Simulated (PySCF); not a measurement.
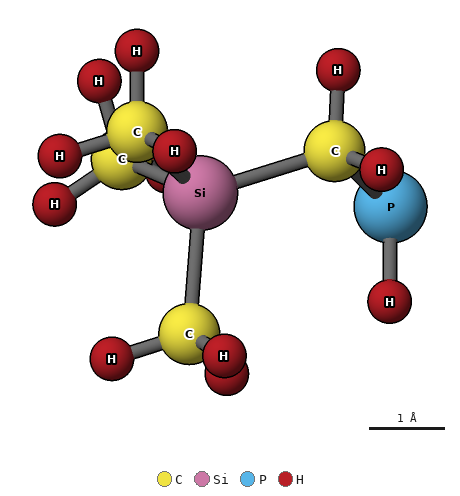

**Figure 1.** The structure as given in the input (ball-and-stick view, seen at a tilt). Bond lengths as drawn: C–H 1.08 to 1.09 Å, C–P 1.88 Å, C–Si 1.89 to 1.93 Å and H–P 1.37 Å.

## NMR shielding calculation, with input and output: C₄H₁₂PSi (charge −1)

- system: C₄H₁₂PSi, charge −1
- method: GIAO BLYP/6-311G** NMR shielding, non-relativistic, gas phase (PySCF 2.14.0)

The geometry comes from this level: GFN2-xTB. It belongs to a series of runs on one base structure; here: BLYP/6-311G**; grid level 1; damp 0.2. Figures and captions count atoms from 1; the log counts them from 0 in places.

## Input file
```
{"job": {"kind": "nmr", "xc": "BLYP", "basis": "6-311G**", "pop": true, "scf": {"damp": 0.2}, "grid": 1}, "charge": -1, "multiplicity": 1}
C      0.579567     1.069721    -1.379662
Si    -0.144896    -0.089201    -0.035584
C     -1.165377     0.966749     1.189469
C     -1.391816    -1.223741    -0.969490
C      1.193350    -1.076930     0.869972
P      2.321460     0.064876     1.851571
H     -0.181308     1.703610    -1.830240
H      1.058301     0.505365    -2.176131
H      1.331667     1.710487    -0.931771
H     -1.917115     0.374447     1.705113
H     -0.484233     1.364571     1.934749
H     -1.669153     1.800221     0.705489
H     -2.157941    -0.629926    -1.459171
H     -0.899476    -1.818100    -1.733077
H     -1.890590    -1.909883    -0.292066
H      0.746088    -1.745523     1.609119
H      1.798955    -1.689796     0.198614
H      2.863756     0.629371     0.731439
```

The first line tells a small driver script what to run in PySCF; the rest is the geometry in Å.

Launch command:
```bash
OMP_NUM_THREADS=1 python <driver script> task.json out
```

## Output
```
damping 0.20 in the first 6 cycles
final grid: 63208 points
cycle   1  E = -790.1931075028  dE =  1.191e-01  |g| = 9.737e-01  |ddm| = 3.202e+00
cycle   2  E = -790.1407339185  dE =  5.237e-02  |g| = 1.074e+00  |ddm| = 2.729e+00
cycle   3  E = -790.0431676365  dE =  9.757e-02  |g| = 1.287e+00  |ddm| = 2.792e+00
cycle   4  E = -789.7819162068  dE =  2.613e-01  |g| = 1.502e+00  |ddm| = 3.611e+00
cycle   5  E = -789.3899258047  dE =  3.920e-01  |g| = 2.058e+00  |ddm| = 4.175e+00
cycle   6  E = -784.5809567067  dE =  4.809e+00  |g| = 3.480e+00  |ddm| = 1.660e+01
cycle   7  E = -751.6809243797  dE =  3.290e+01  |g| = 1.117e+01  |ddm| = 1.887e+01
cycle   8  E = -783.9582077122  dE = -3.228e+01  |g| = 4.858e+00  |ddm| = 7.712e+00
cycle   9  E = -788.8654882857  dE = -4.907e+00  |g| = 2.249e+00  |ddm| = 4.332e+00
cycle  10  E = -790.0885436277  dE = -1.223e+00  |g| = 1.129e+00  |ddm| = 2.986e+00
cycle  11  E = -790.4406685112  dE = -3.521e-01  |g| = 3.096e-01  |ddm| = 1.883e+00
cycle  12  E = -790.4589009539  dE = -1.823e-02  |g| = 1.533e-01  |ddm| = 4.507e-01
cycle  13  E = -790.4648571728  dE = -5.956e-03  |g| = 5.691e-02  |ddm| = 2.248e-01
cycle  14  E = -790.4656247311  dE = -7.676e-04  |g| = 1.721e-02  |ddm| = 6.560e-02
cycle  15  E = -790.4656985918  dE = -7.386e-05  |g| = 4.544e-03  |ddm| = 2.405e-02
cycle  16  E = -790.4657046617  dE = -6.070e-06  |g| = 8.859e-04  |ddm| = 8.633e-03
cycle  17  E = -790.4657048879  dE = -2.262e-07  |g| = 2.641e-04  |ddm| = 2.515e-03
cycle  18  E = -790.4657049075  dE = -1.964e-08  |g| = 9.686e-05  |ddm| = 6.259e-04
cycle  19  E = -790.4657049099  dE = -2.416e-09  |g| = 3.123e-05  |ddm| = 1.371e-04
cycle  20  E = -790.4657049102  dE = -2.633e-10  |g| = 3.854e-06  |ddm| = 4.563e-05
converged SCF energy = -790.4657049102

GIAO shielding tensors (ppm)
atom      isotropic    diamagn.    paramagn.     s11        s22        s33       span
  0 C      184.768     247.602     -62.834    174.560    185.447    194.299     19.739
  1 Si     345.425     877.868    -532.443    315.776    352.482    368.017     52.241
  2 C      185.669     247.257     -61.588    176.655    184.149    196.203     19.548
  3 C      181.851     247.686     -65.835    176.110    180.175    189.268     13.158
  4 C      171.836     243.663     -71.827    166.775    169.523    179.211     12.436
  5 P      493.442     966.833    -473.391    267.937    456.640    755.749    487.812
  6 H       33.349      31.878       1.471     29.549     31.668     38.829      9.280
  7 H       32.886      31.915       0.971     29.606     29.955     39.097      9.491
  8 H       30.919      31.307      -0.388     25.937     30.833     35.987     10.050
  9 H       33.105      31.615       1.490     29.389     30.502     39.423     10.034
 10 H       29.547      29.846      -0.299     23.064     29.586     35.992     12.929
 11 H       33.495      31.572       1.922     29.305     32.590     38.590      9.285
 12 H       31.984      31.693       0.291     27.148     30.534     38.271     11.123
 13 H       32.869      31.844       1.025     29.711     30.887     38.009      8.298
 14 H       32.864      31.807       1.057     29.537     30.709     38.345      8.809
 15 H       31.981      31.117       0.864     26.851     31.876     37.216     10.365
 16 H       29.683      30.675      -0.991     21.698     30.844     36.508     14.810
 17 H       31.068      33.841      -2.772     25.952     29.374     37.879     11.928
```

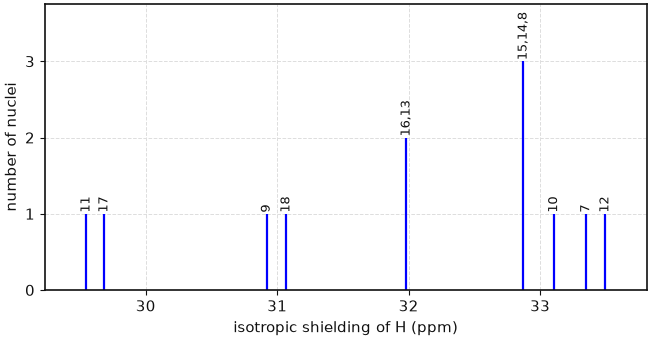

**Figure 2.** Isotropic shieldings of the hydrogen nuclei in this fixed geometry, labelled by atom number; shielding grows to the right, so chemical shift grows to the left. The least shielded is H11 (29.5 ppm), the most shielded H12 (33.5 ppm).

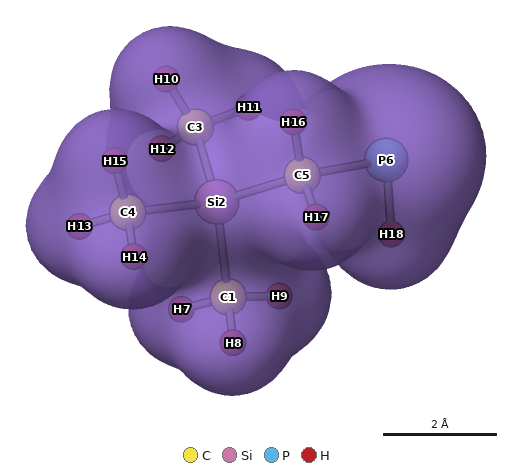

**Figure 3.** Isosurface of the electron density at 0.05 e/Å³ (purple), seen face on. At this value the surface is in one piece. On the grid the lowest density along these lines, outside the cores, is 0.91 e/Å³ (C–P, 1.88 Å), 0.82 e/Å³ (C–Si, 1.89 Å), 1.8 e/Å³ (C–H, 1.08 Å) and 1.1 e/Å³ (P–H, 1.37 Å).

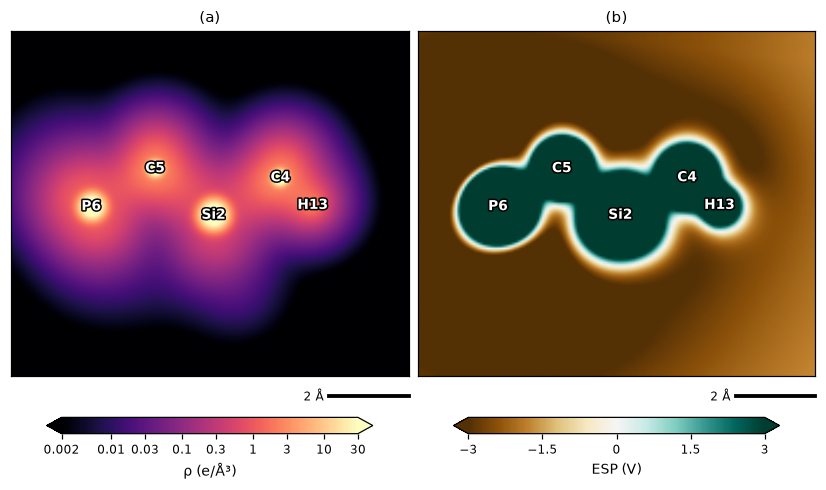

**Figure 4.** (a) total electron density; (b) molecular electrostatic potential on the plane of atoms Si2, C4 and H13. The section cuts through Si, C, P and H sites. C–P (1.88 Å): ρ is about 0.96 e/Å³ halfway. C–H (1.09 Å): ρ at the midpoint is about 1.9 e/Å³.

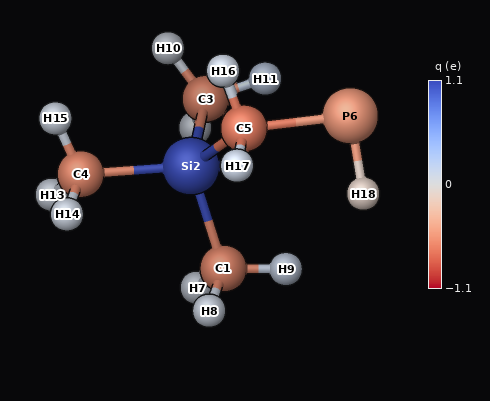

**Figure 5.** Mulliken charges, as the colour of each atom (ball-and-stick view, seen at a tilt; atoms are numbered from 1 in the order of the input; Mulliken charges depend strongly on the basis). By element: C −0.67 to −0.59, Si +1.06, P −0.52 and H −0.10 to +0.15 e.

## Summary

- outcome: converged
- total energy: −790.465705 hartree
- HOMO: 1.91 eV
- LUMO: 3.68 eV
- isotropic shielding, C: 171.8 to 185.7 ppm
- isotropic shielding, Si: 345.4 ppm
- isotropic shielding, P: 493.4 ppm
- isotropic shielding, H: 29.5 to 33.5 ppm
- hardware: 1 CPU thread, shared host
- wall time: 50 s
- peak memory: 0.7 GiB

## Remarks

Settings chosen away from the usual ones: BLYP/6-311G**; grid level 1; damp 0.2. The highest filled orbital lies above zero: either the extra electron isn't bound at this level, or the self-interaction error of the functional lifts the level.

Hardware: one thread of Intel Xeon Platinum 8488C. The machine was shared with other jobs.
